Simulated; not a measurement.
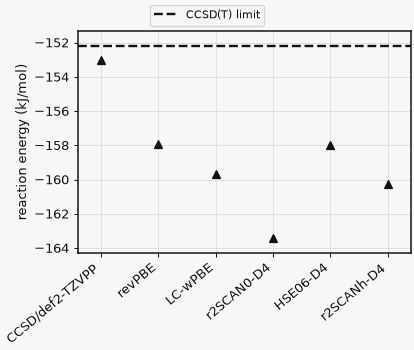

Electronic reaction energy of CH₈InNSi₂ ([InH2][CH2]N1[SiH2][SiH2]1) + H₂Se ([SeH2]) → InH₃Se ([SeH][InH2]) + CH₇NSi₂ (CN1[SiH2][SiH2]1) (SMILES in brackets) at several levels (functionals in def2-TZVPP unless a basis is named), isolated molecules at PBE0-D4 triple-zeta geometries, minima by their frequencies, no zero-point or thermal terms. The line is frozen-core CCSD(T) at the basis limit (MP2 extrapolated from triple and quadruple zeta, plus CCSD(T) less MP2 in a smaller set). No dispersion term is added to revPBE and LC-wPBE. The distance of CCSD/def2-TZVPP to the limit includes basis error. Core potentials past Kr.

**What range do the values span, the line included?**

From −163.4 kJ/mol (r2SCAN0-D4) to −152.2 kJ/mol (CCSD(T) limit).

**Which level comes closest to the line (CCSD(T) limit), and which misses most?**

Closest CCSD/def2-TZVPP (−153.0 kJ/mol), against −152.2 kJ/mol; farthest r2SCAN0-D4 (−163.4 kJ/mol).

Known limits of this run: no scalar relativity up to krypton; outer-core shells are correlated without core-valence functions, which makes the correlated values less sure; spin-orbit coupling is left out, and with In it can shift these values; one conformer of each flexible molecule.
